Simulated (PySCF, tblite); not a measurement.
**C7H12BBr: geometry, infrared bands and NMR shifts**

Aim: predict the infrared bands and NMR shifts of C7H12BBr (`C=C(C)B(Br)C1CCC1`).

Programs: tblite 0.8.0 and PySCF 2.14.0, with density-fitted response routines of our own. Each step states its level of theory. These are calculated values for one molecule in the gas phase, unless marked as measured. Atoms are numbered from 0 throughout.

## Step 1: The molecule as given

21 atoms, charge 0, multiplicity 1; geometry from: force field or distance geometry start.

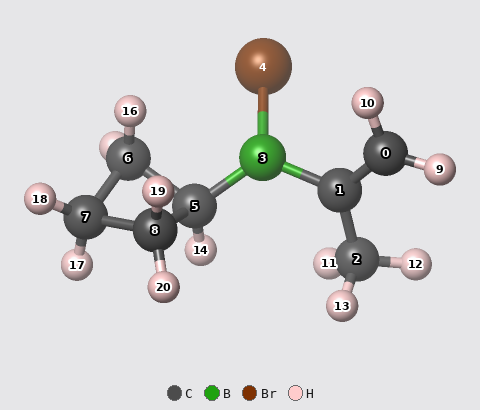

As it starts; carbon dark grey, boron green, bromine brown, hydrogen pink, atoms numbered; sticks join atoms by distance.

## Step 2: Optimising the geometry with GFN2-xTB

Job settings and geometry (Å):

```
{"job": {"kind": "relax", "xc": "GFN2-xTB", "basis": "xTB"}, "charge": 0, "multiplicity": 1}
C     -2.641100    -0.483500     1.536400
C     -1.905500    -0.133000     0.484200
C     -2.351900     0.815300    -0.553400
B     -0.472300    -0.765100     0.364200
Br    -0.527600    -2.756400    -0.022700
C      0.722500    -0.015800    -0.339300
C      1.962300    -0.923300    -0.367200
C      2.774000     0.356800    -0.227000
C      1.566200     0.872800     0.563000
H     -3.635100    -0.127200     1.743100
H     -2.218300    -1.191700     2.247000
H     -1.951000     0.516000    -1.553800
H     -3.469600     0.815200    -0.666100
H     -2.050800     1.861300    -0.322300
H      0.486900     0.459200    -1.324100
H      2.106700    -1.503600    -1.261300
H      2.044300    -1.472800     0.615900
H      2.829300     0.936400    -1.167800
H      3.699700     0.262900     0.341500
H      1.634000     0.528500     1.621800
H      1.388400     1.965300     0.442100
```

Command:

```console
$ OMP_NUM_THREADS=1 python probes_run.py task.json out
```

The driver reads the jobs from task.json and runs them one after another.

Standard output:

```text
step      E/eV     max force
  0    -717.46717    2.677
  1    -717.80068    2.181
  2    -718.08040    1.143
  3    -718.19603    0.827
  4    -718.24354    0.578
  5    -718.27305    0.493
  6    -718.29597    0.490
  7    -718.32366    0.474
  8    -718.33908    0.443
  9    -718.35740    0.310
 10    -718.37517    0.356
 11    -718.39541    0.380
 12    -718.41582    0.466
 13    -718.43318    0.338
 14    -718.44549    0.235
 15    -718.45509    0.252
 16    -718.46309    0.246
 17    -718.47010    0.216
 18    -718.47659    0.226
 19    -718.48339    0.246
 20    -718.49105    0.236
 21    -718.49872    0.214
 22    -718.50490    0.176
 23    -718.51036    0.170
 24    -718.51671    0.201
 25    -718.52351    0.215
 26    -718.52954    0.220
 27    -718.53523    0.195
 28    -718.54247    0.279
 29    -718.55315    0.431
 30    -718.56714    0.427
 31    -718.57955    0.250
 32    -718.58851    0.250
 33    -718.59617    0.182
 34    -718.60267    0.255
 35    -718.60785    0.165
 36    -718.61097    0.217
 37    -718.61400    0.101
 38    -718.61648    0.110
 39    -718.61873    0.136
 40    -718.62097    0.109
 41    -718.62224    0.075
 42    -718.62312    0.068
 43    -718.62391    0.069
 44    -718.62480    0.071
 45    -718.62567    0.060
 46    -718.62637    0.053
 47    -718.62696    0.072
 48    -718.62763    0.075
 49    -718.62848    0.068
 50    -718.62947    0.083
 51    -718.63046    0.078
 52    -718.63146    0.067
 53    -718.63262    0.071
 54    -718.63391    0.078
 55    -718.63496    0.067
 56    -718.63560    0.062
 57    -718.63604    0.057
 58    -718.63651    0.050
 59    -718.63706    0.065
 60    -718.63760    0.060
 61    -718.63802    0.055
 62    -718.63839    0.059
 63    -718.63880    0.056
 64    -718.63934    0.059
 65    -718.63978    0.041
 66    -718.64015    0.040
 67    -718.64043    0.035
 68    -718.64064    0.033
 69    -718.64084    0.034
 70    -718.64108    0.039
 71    -718.64139    0.043
 72    -718.64173    0.036
 73    -718.64200    0.034
 74    -718.64221    0.030
 75    -718.64241    0.033
 76    -718.64266    0.041
 77    -718.64298    0.049
 78    -718.64339    0.049
 79    -718.64386    0.046
 80    -718.64440    0.054
 81    -718.64497    0.068
 82    -718.64558    0.063
 83    -718.64598    0.037
 84    -718.64620    0.028
 85    -718.64636    0.025
 86    -718.64649    0.028
 87    -718.64657    0.019
 88    -718.64663    0.017
 89    -718.64667    0.015
 90    -718.64671    0.014
 91    -718.64676    0.016
 92    -718.64681    0.020
 93    -718.64686    0.016
 94    -718.64690    0.017
 95    -718.64694    0.014
 96    -718.64697    0.013
 97    -718.64701    0.015
 98    -718.64706    0.020
 99    -718.64714    0.020
100    -718.64723    0.022
101    -718.64733    0.025
102    -718.64745    0.025
103    -718.64760    0.028
104    -718.64778    0.035
105    -718.64802    0.050
106    -718.64835    0.050
107    -718.64872    0.051
108    -718.64913    0.061
109    -718.64957    0.054
110    -718.65004    0.067
111    -718.65047    0.058
112    -718.65098    0.057
113    -718.65143    0.054
114    -718.65196    0.069
115    -718.65227    0.067
116    -718.65271    0.035
117    -718.65290    0.032
118    -718.65308    0.040
119    -718.65319    0.041
120    -718.65334    0.026
121    -718.65344    0.015
122    -718.65351    0.017
123    -718.65357    0.021
124    -718.65362    0.017
125    -718.65366    0.019
126    -718.65370    0.013
127    -718.65373    0.014
128    -718.65375    0.011
129    -718.65377    0.009
```

Relaxation path: (not every step is listed)

```
step  energy from step 0 (eV)  largest force (eV/Å)
   0                   0.0000                2.6768
   1                  -0.3335                2.1810
   2                  -0.6132                1.1429
   3                  -0.7289                0.8273
   4                  -0.7764                0.5778
   5                  -0.8059                0.4929
   6                  -0.8288                0.4897
   7                  -0.8565                0.4740
   8                  -0.8719                0.4432
  19                  -1.0162                0.2462
  30                  -1.1000                0.4266
  41                  -1.1551                0.0754
  52                  -1.1643                0.0672
  63                  -1.1716                0.0560
  74                  -1.1750                0.0299
  85                  -1.1792                0.0246
  96                  -1.1798                0.0127
 107                  -1.1816                0.0514
 118                  -1.1859                0.0404
 124                  -1.1865                0.0169
 125                  -1.1865                0.0187
 126                  -1.1865                0.0132
 127                  -1.1866                0.0139
 128                  -1.1866                0.0114
 129                  -1.1866                0.0087
```

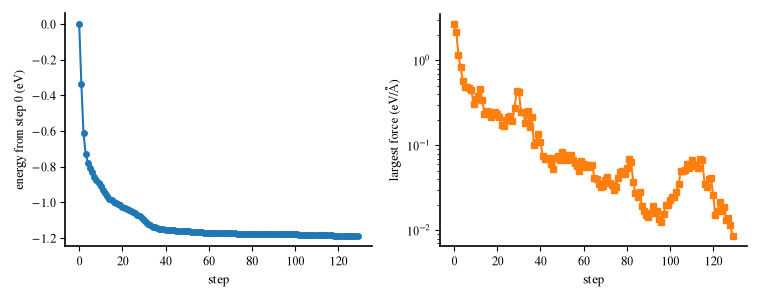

Energy and largest force along the relaxation.

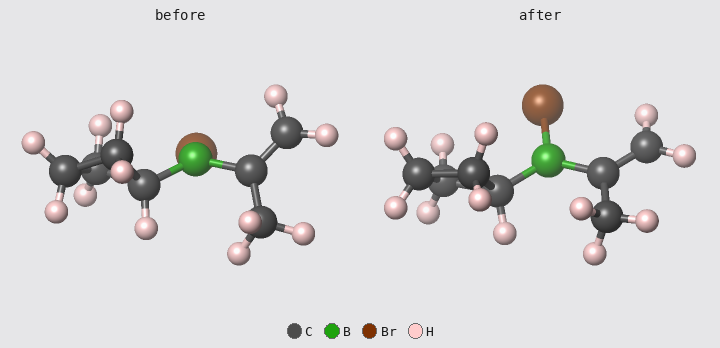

Before and after, at one scale.

Distances of close pairs at the start and the end, largest changes first:

```
  bond  before (Å)  after (Å)  change (Å)
B3–Br4       2.029      1.886      -0.144
C6–H16       1.129      1.089      -0.040
 C5–C8       1.522      1.561      +0.039
C2–H12       1.123      1.088      -0.036
 C1–C2       1.475      1.507      +0.032
C2–H11       1.119      1.089      -0.029
C8–H19       1.115      1.090      -0.026
C8–H20       1.113      1.088      -0.025
```

The end geometry stands in the next job.

## Step 3: Vibrational analysis with GFN2-xTB

Job settings and geometry (Å):

```
{"job": {"kind": "ir", "xc": "GFN2-xTB", "basis": "xTB"}, "charge": 0, "multiplicity": 1}
C     -2.881756    -0.767385     1.250078
C     -1.894198    -0.246349     0.513781
C     -2.149405     1.022377    -0.257650
B     -0.483024    -0.905145     0.421235
Br    -0.135146    -2.474665     1.406983
C      0.675300    -0.247970    -0.425962
C      2.056382    -0.925948    -0.579354
C      2.746921     0.380220    -0.164655
C      1.391118     0.958065     0.258915
H     -3.856029    -0.306874     1.309236
H     -2.759580    -1.672036     1.823743
H     -2.012702     0.849328    -1.324457
H     -3.161171     1.385770    -0.093202
H     -1.445640     1.795681     0.045847
H      0.312739     0.075289    -1.406368
H      2.287920    -1.290612    -1.578647
H      2.223868    -1.734149     0.130963
H      3.190551     0.914224    -1.002795
H      3.488524     0.292132     0.626607
H      1.256163     0.975957     1.339982
H      1.140247     1.939032    -0.140049
```

Standard output:

```text
mode    cm-1     km/mol
  1       9.0      0.24
  2      27.6      0.12
  3      62.9      0.09
  4     124.5      0.39
  5     153.8      0.09
  6     164.5      1.46
  7     182.3      1.98
  8     298.3      0.46
  9     303.4      2.58
 10     346.9      0.15
 11     451.5      2.89
 12     512.2      2.06
 13     559.8     48.42
 14     661.7     13.13
 15     704.2     18.75
 16     813.7      3.32
 17     818.9      3.27
 18     884.0     56.46
 19     927.4     16.75
 20     933.5     16.98
 21     983.4     25.88
 22    1000.9      6.90
 23    1023.5     44.35
 24    1027.6     26.01
 25    1038.7      0.34
 26    1044.4     10.60
 27    1055.4     11.20
 28    1070.1     23.13
 29    1133.2     53.59
 30    1186.0      2.28
 31    1193.1      8.05
 32    1219.9      3.86
 33    1245.5      9.34
 34    1251.0      1.76
 35    1260.0     20.81
 36    1264.7     13.99
 37    1303.9     22.52
 38    1400.5      5.50
 39    1423.0     20.81
 40    1476.6      1.05
 41    1481.4      0.78
 42    1483.4      6.38
 43    1492.0      7.30
 44    1497.8      0.12
 45    1640.4     35.82
 46    2935.1     16.80
 47    2986.1     20.73
 48    2995.7      3.62
 49    3004.6     31.66
 50    3007.2     22.83
 51    3010.8     46.01
 52    3015.3    103.37
 53    3017.8     60.77
 54    3022.5     19.45
 55    3034.7     26.98
 56    3082.8     28.11
 57    3110.6     46.23
```

Which atoms move in the most intense modes:

```
cm⁻¹  km/mol                                atoms
 560    48.4                     B3 42 %, C1 21 %
 884    56.5                     B3 48 %, C2 11 %
1024    44.4  C5 33 %, H19 18 %, C8 13 %, C6 10 %
1133    53.6  C5 30 %, C6 15 %, H14 15 %, B3 14 %
3011    46.0         H15 48 %, H16 31 %, H18 13 %
3015   103.4         H18 39 %, H16 32 %, H17 12 %
3018    60.8                   H17 59 %, H18 27 %
3111    46.2                    H10 75 %, H9 16 %
```

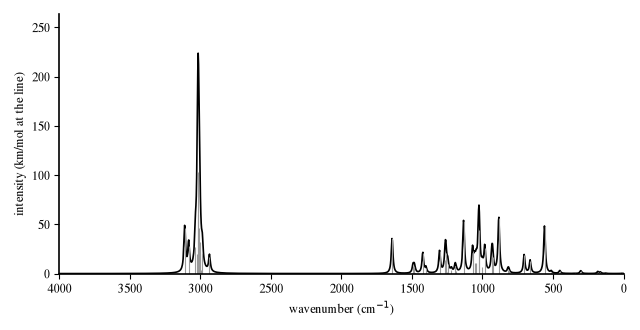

The infrared spectrum from these modes, unscaled. Lines are broadened to a width of 14 cm⁻¹ (Lorentzian).

## Step 4: NMR shieldings: PBE0/pcSseg-1

The job, as its differences from that of step 3:

```diff
@@ -1,2 +1,2 @@
-{"job": {"kind": "ir", "xc": "GFN2-xTB", "basis": "xTB"}, "charge": 0, "multiplicity": 1}
+{"job": {"kind": "nmr", "xc": "PBE0", "basis": "pcSseg-1"}, "charge": 0, "multiplicity": 1}
 C     -2.881756    -0.767385     1.250078
```

Method: GIAO PBE0/pcSseg-1 NMR shielding, non-relativistic, gas phase.

Standard output:

```text
coarse grid: 78440 points
cycle   1  E = -2871.9297951042  dE = -1.414e-01  |g| = 8.066e-01  |ddm| = 4.234e+00
cycle   2  E = -2871.9220595804  dE =  7.736e-03  |g| = 6.008e-01  |ddm| = 8.633e-01
cycle   3  E = -2871.9832718849  dE = -6.121e-02  |g| = 1.728e-01  |ddm| = 6.234e-01
cycle   4  E = -2871.9903506769  dE = -7.079e-03  |g| = 4.345e-02  |ddm| = 1.974e-01
cycle   5  E = -2871.9907574523  dE = -4.068e-04  |g| = 1.838e-02  |ddm| = 5.248e-02
cycle   6  E = -2871.9908455892  dE = -8.814e-05  |g| = 3.232e-03  |ddm| = 1.755e-02
cycle   7  E = -2871.9908480116  dE = -2.422e-06  |g| = 9.703e-04  |ddm| = 3.403e-03
final grid: 167208 points
cycle   8  E = -2871.9908991073  dE =  5.575e-08  |g| = 1.233e-03  |ddm| = 3.128e-03
cycle   9  E = -2871.9908987025  dE =  4.048e-07  |g| = 1.763e-03  |ddm| = 2.507e-03
cycle  10  E = -2871.9908994840  dE = -7.815e-07  |g| = 2.458e-04  |ddm| = 1.524e-03
cycle  11  E = -2871.9908995003  dE = -1.633e-08  |g| = 2.124e-05  |ddm| = 2.288e-04
cycle  12  E = -2871.9908995004  dE = -9.140e-11  |g| = 7.155e-06  |ddm| = 2.710e-05
converged SCF energy = -2871.9908995004

GIAO shielding tensors (ppm)
atom      isotropic    diamagn.    paramagn.     s11        s22        s33       span
  0 C       37.157     251.015    -213.858    -71.152     38.793    143.829    214.981
  1 C       32.673     259.574    -226.900    -83.571      6.782    174.810    258.381
  2 C      160.881     247.400     -86.519    145.136    152.911    184.595     39.458
  3 B       29.064     187.933    -158.869    -21.449     18.827     89.816    111.265
  4 Br    2284.966    3126.929    -841.963   1654.823   2310.059   2890.015   1235.192
  5 C      154.038     250.813     -96.775    133.742    161.015    167.359     33.617
  6 C      161.722     248.895     -87.173    149.601    155.804    179.760     30.159
  7 C      167.323     252.990     -85.667    154.997    166.037    180.935     25.938
  8 C      161.699     247.486     -85.787    140.657    161.719    182.720     42.064
  9 H       25.330      29.758      -4.428     22.856     24.516     28.617      5.760
 10 H       24.806      31.359      -6.553     21.580     22.226     30.611      9.032
 11 H       29.474      30.715      -1.241     25.202     29.201     34.017      8.815
 12 H       29.781      30.229      -0.448     25.424     28.711     35.207      9.783
 13 H       29.681      31.654      -1.973     24.936     30.645     33.462      8.526
 14 H       28.717      33.943      -5.226     25.128     28.579     32.444      7.316
 15 H       29.627      30.135      -0.508     25.652     27.172     36.058     10.406
 16 H       28.698      31.415      -2.717     23.998     29.136     32.961      8.962
 17 H       29.430      30.102      -0.672     26.131     27.016     35.144      9.012
 18 H       29.770      29.511       0.259     25.766     26.963     36.580     10.814
 19 H       29.826      31.443      -1.617     27.069     29.037     33.371      6.303
 20 H       29.420      31.268      -1.848     25.024     27.955     35.281     10.258
```

Run time: 1.7 min. Hardware: 1 thread of Arm Neoverse N1, shared host; peak memory 1.1 GiB.

The references, computed at this level on geometries of the same kind, shield at (ppm): 1H TMS 31.72, 13C TMS 186.9, 11B BF3·OEt2 100.1, 79Br HBr 2622. Their shielding less the atom's gives the shift. The references are single molecules in the gas phase. Atoms listed in one row are averaged.

```
        atoms                           environment  σ (ppm)  δ (ppm)  δ scaled to CDCl3
           C1       fully substituted alkene carbon     32.7    154.3              148.6
           C0                  terminal =CH2 carbon     37.2    149.8              144.3
           C5                    sp3 CH bonded to B    154.0     32.9               30.2
           C2                 allylic methyl carbon    160.9     26.0               23.5
       C6, C8                     sp3 CH2 in a ring    161.7     25.2               22.7
           C7                     sp3 CH2 in a ring    167.3     19.6               17.2
          H10    hydrogen on a terminal =CH2 carbon    24.81     6.91               6.62
           H9    hydrogen on a terminal =CH2 carbon    25.33     6.39               6.13
          H14     hydrogen on an sp3 CH bonded to B    28.72     3.00               2.93
     H16, H19      hydrogen on an sp3 CH2 in a ring    29.26     2.46               2.42
          H17      hydrogen on an sp3 CH2 in a ring    29.43     2.29               2.26
     H15, H20      hydrogen on an sp3 CH2 in a ring    29.52     2.19               2.17
H11, H12, H13  hydrogen on an allylic methyl carbon    29.65     2.07               2.06
          H18      hydrogen on an sp3 CH2 in a ring    29.77     1.95               1.94
           B3               boron bonded to 2 C, Br     29.1     71.0                  –
          Br4                   bromine bonded to B     2285      337                  –
```

The scaled column applies a straight-line fit of computed shieldings to shifts measured in CDCl3, with any fitted terms for Cl, Br or S neighbours (root-mean-square error 0.16 ppm for H, 1.9 ppm for C).

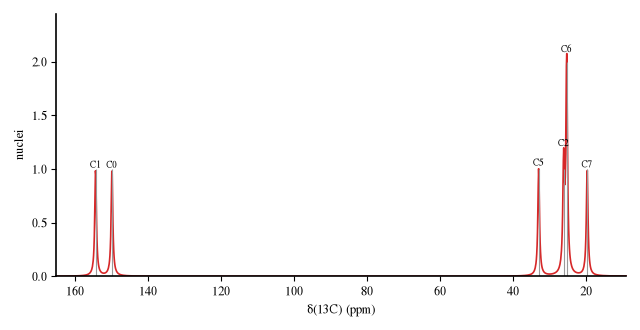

13C lines at the computed shifts, without couplings. Lines are broadened to a width of 0.54 ppm (Lorentzian).

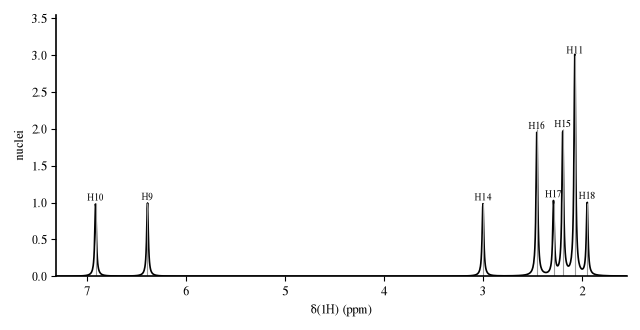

1H lines at the computed shifts, without couplings. Lines are broadened to a width of 0.02 ppm (Lorentzian).

Charges from the same density, by scheme (e):

```
 atoms  Mulliken    IAO  Hirshfeld  ESP fit
    C0     -0.06  -0.25      -0.08    -0.45
    C1     -0.57  -0.11      -0.07     0.35
    C2     -0.19  -0.41      -0.12    -0.55
    B3      0.73   0.13       0.15    -0.29
   Br4     -0.27  -0.02      -0.03    -0.07
    C5     -0.52  -0.25      -0.10     0.52
C6, C8     -0.18  -0.25      -0.07    -0.26
    C7     -0.21  -0.26      -0.07     0.01
```

Mulliken charges:

C0 -0.06; C1 -0.57; C2 -0.19; B3 0.73; Br4 -0.27; C5 -0.52; C6 -0.15; C7 -0.21; C8 -0.21; H9 0.11; H10 0.12; H11 0.12; H12 0.11; H13 0.13; H14 0.14; H15 0.12; H16 0.12; H17 0.11; H18 0.12; H19 0.12; H20 0.13

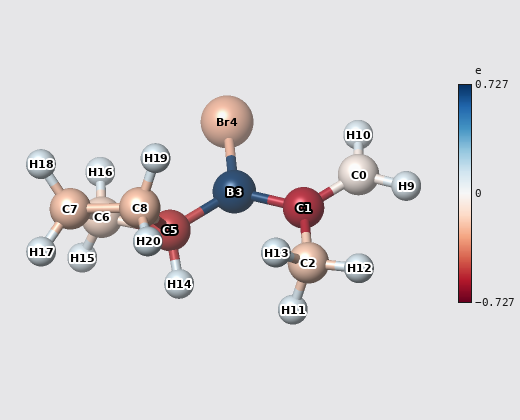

Mulliken charges, as colours on the atoms.

Mayer bond orders: C0–C1 1.94, C1–C2 1.07, C1–B3 0.92, B3–Br4 1.07, B3–C5 0.94, C5–C6 1.04, C6–C7 1.05, C7–C8 1.05, C8–C5 1.00.

Ring of atoms C5, C6, C7, C8: NICS(0) 0.6, NICS(1) 0.2, NICS(1)zz 5.3 ppm (means of both faces).

## Step 5: Summary of results

| quantity | value |
| --- | --- |
| strongest single infrared mode (GFN2-xTB) | 3015 cm⁻¹, 103 km/mol |
| zero-point energy (GFN2-xTB) | 109.2 kcal/mol |
| 13C shifts against TMS (PBE0/pcSseg-1, means over atoms taken as alike) | 154.3, 149.8, 32.9, 26.0, 25.2, 19.6 ppm |
| 1H shifts against TMS (PBE0/pcSseg-1, means over atoms taken as alike) | 6.91, 6.39, 3.00, 2.46, 2.29, 2.19, 2.07, 1.95 ppm |
| 11B shifts against BF3·OEt2 (PBE0/pcSseg-1) | 71.0 ppm |
| 79Br shifts against HBr (PBE0/pcSseg-1) | 337 ppm |

What this shows: Relaxing lowered the energy by 1.187 eV in 129 steps; the close pair that moved most is B3–Br4, from 2.029 to 1.886 Å. No mode is imaginary among the 57: a minimum at this level. Unscaled tight-binding wavenumbers are off by several per cent, some by more. Its intensities can rank the bands wrongly. The most deshielded carbon is C1 (fully substituted alkene carbon), at 154.3 ppm: the olefinic region. At PBE0/pcSseg-1: The largest span, 1235 ppm, is at Br4, where the paramagnetic term is -842 ppm. Spin-orbit coupling is left out, which matters for shieldings and couplings at and beside the heavy atoms.
